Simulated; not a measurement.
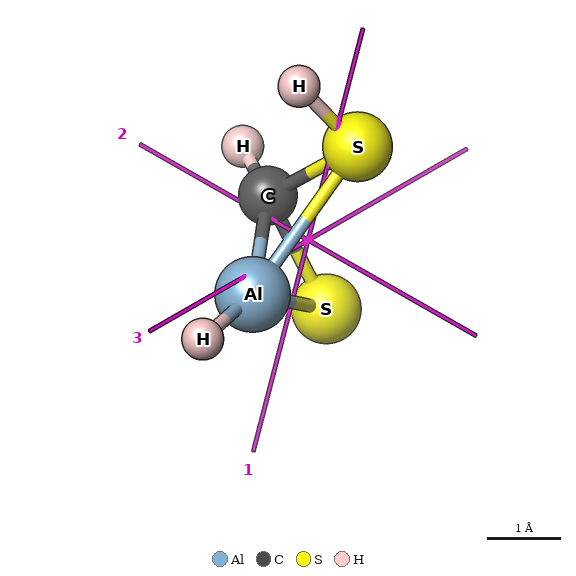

The three principal axes of inertia are drawn and numbered. Atoms fade into the background with distance from the viewer. Computed geometry: PBE0-D4/def2-TZVP optimisation. No frequency run is at hand to confirm it as a minimum. Masses are those of the most abundant isotopes; constants are for the rigid equilibrium geometry.

Q: Which line is the a axis (least moment of inertia), which b and which c?

A: a is line 1, b is line 3, c is line 2; the moments are 87.4, 162, 216 u Å².

Q: Classify the rotor and give the rotational constants (MHz).

A: An asymmetric top (C1): A = 5782, B = 3122, C = 2342 MHz. Ray's parameter κ is −0.55, nearer the prolate limit.

Time and hardware: the PBE0-D4/def2-TZVP run behind this (7 atoms in its input) took 15 s on 2 threads of AMD EPYC 9R45. The host was shared with other jobs. The program was a development build.
